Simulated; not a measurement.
CH₉N₄NiS···NH₃···NH₃ (charge +1)

```yaml
atoms:
  - { symbol: Ni, position_ang: [-0.8546, -0.0195, 0.1127] }
  - { symbol: N, position_ang: [-0.9793, -0.8825, 1.7240] }
  - { symbol: C, position_ang: [-0.4485, -1.5595, 2.5731] }
  - { symbol: S, position_ang: [0.2067, -2.4660, 3.7250] }
  - { symbol: N, position_ang: [-0.7108, 0.9280, -1.5699] }
  - { symbol: H, position_ang: [-0.2932, 0.3361, -2.3070] }
  - { symbol: H, position_ang: [-0.0781, 1.7916, -1.4824] }
  - { symbol: H, position_ang: [-1.5984, 1.2642, -1.9731] }
  - { symbol: N, position_ang: [1.0407, -0.2167, 0.2200] }
  - { symbol: H, position_ang: [1.3307, -1.2717, 0.2787] }
  - { symbol: H, position_ang: [1.3598, 0.1915, 1.1131] }
  - { symbol: H, position_ang: [1.5998, 0.2318, -0.5205] }
  - { symbol: N, position_ang: [-2.8074, 0.0607, 0.1186] }
  - { symbol: H, position_ang: [-3.2215, 1.0056, 0.1562] }
  - { symbol: H, position_ang: [-3.0646, -0.4145, 1.0003] }
  - { symbol: H, position_ang: [-3.2798, -0.4457, -0.6469] }
  - { symbol: N, position_ang: [0.9513, 3.2570, -1.3323] }
  - { symbol: H, position_ang: [1.1231, 3.5550, -0.3605] }
  - { symbol: H, position_ang: [0.4819, 4.0608, -1.7762] }
  - { symbol: H, position_ang: [1.8823, 3.2217, -1.7739] }
  - { symbol: N, position_ang: [1.7807, -2.8760, 0.5870] }
  - { symbol: H, position_ang: [1.4966, -3.0495, 1.5693] }
  - { symbol: H, position_ang: [2.7830, -3.1067, 0.5352] }
  - { symbol: H, position_ang: [1.2995, -3.5957, 0.0293] }
```

Geometry: PBE-D4/def2-SVP.

The calculation used RKS PBE0-D4/def2-TZVP.

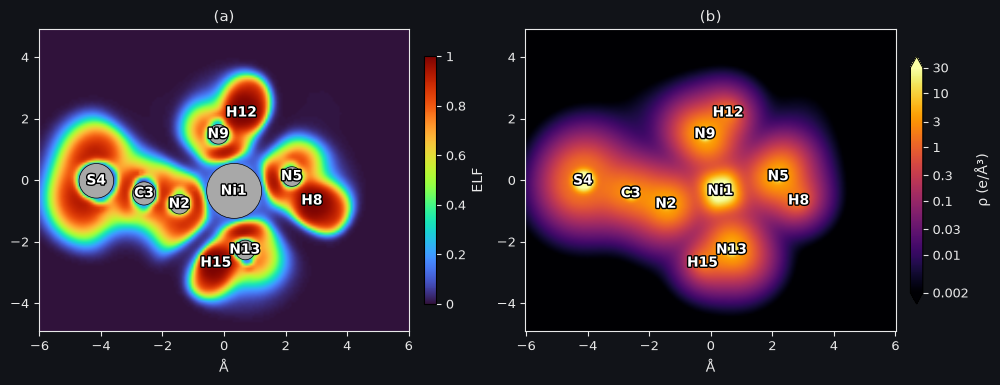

Figure 1. (a) ELF; (b) total electron density on the plane of atoms Ni1, N9 and H12. Grey discs cover the atomic cores in the ELF map.

What does the map show?

- Atoms in the plane: Ni, N, C, S and H.
- C–N (1.21 Å): ρ is about 3.2 e/Å³ halfway; the ELF peaks at about 0.85 between the atoms (a multiple bond).
- C–S (1.61 Å): ρ at the midpoint is about 1.6 e/Å³; the ELF peaks at about 0.90 between the atoms: localised, covalent bonding.
- Ni–N (1.83 Å): ρ at the midpoint is about 0.82 e/Å³; the ELF peaks at about 0.90 in the valence shell of N, 0.6 Å from its nucleus, and is about 0.25 at the midpoint.
- N–H (1.03 Å): ρ is about 2.8 e/Å³ halfway; the ELF climbs to about 1 towards the hydrogen, as it does in any bond to H; an ordinary covalent bond to hydrogen.
- Ni–N (1.91 Å): the density is about 0.75 e/Å³ at the midpoint; the ELF peaks at about 0.95 in the valence shell of N, 0.6 Å from its nucleus, and is about 0.35 at the midpoint.
- The ELF also peaks beside S4, away from the bonds: lone-pair regions.

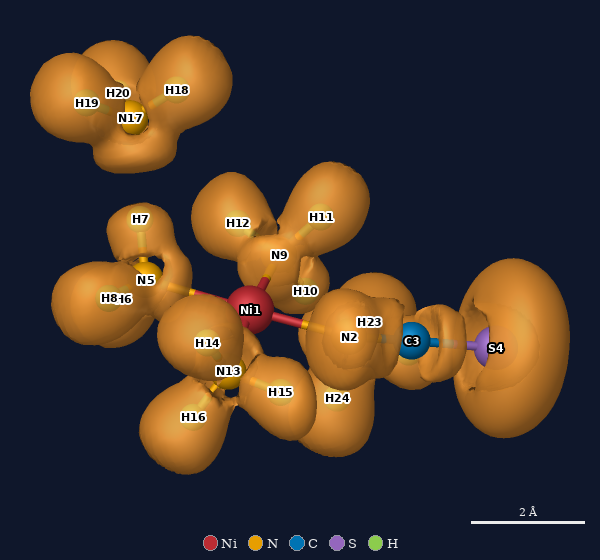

Figure 2. Isosurface of the electron localisation function at 0.75 (orange), seen at an oblique angle. Only the valence region is drawn (cores and ρ < 0.01 e/Å³ removed).

Identify the bonds, lone pairs and shells in this picture.

The ELF exceeds this value in one region between bonded C–S atoms (shared pairs), one region on N in which the atom's valence shell and bonds are merged, one ring or bowl of non-bonding electrons around S and five joined regions spread over several atoms (H, N), in which their bonds and any lone pairs are merged. Profiles from the grid: N21···H10 (1.69 Å): the ELF dips to about 0.30 between them; by its geometry a hydrogen bond between the two molecules, with no shared pair.

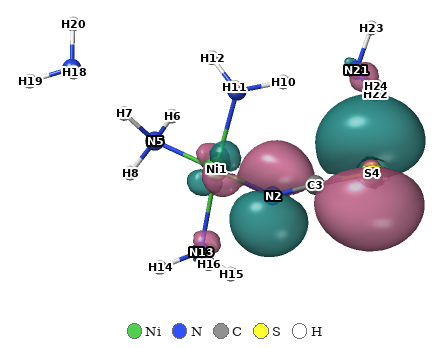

Figure 3. The HOMO−1 at ±0.1 Å⁻³ᐟ² (teal and pink are the two phases), seen at a tilt.

Describe this orbital and give its energy.

By Hirshfeld shares it lies mainly on S4 (about 60 %), N2 (about 20 %) and C3 (about 10 %). Its energy is −9.39 eV.

Timing: the PBE0-D4/def2-TZVP single point behind this (24 atoms in its input) took 20 s of wall time on 4 threads of Arm Neoverse V1. Command: `dft run in.yaml --threads 4 --pin off --events-out ev --progress --plain --max-ram 9574MiB`. The host was shared, so the time is rough. The program was a development build.
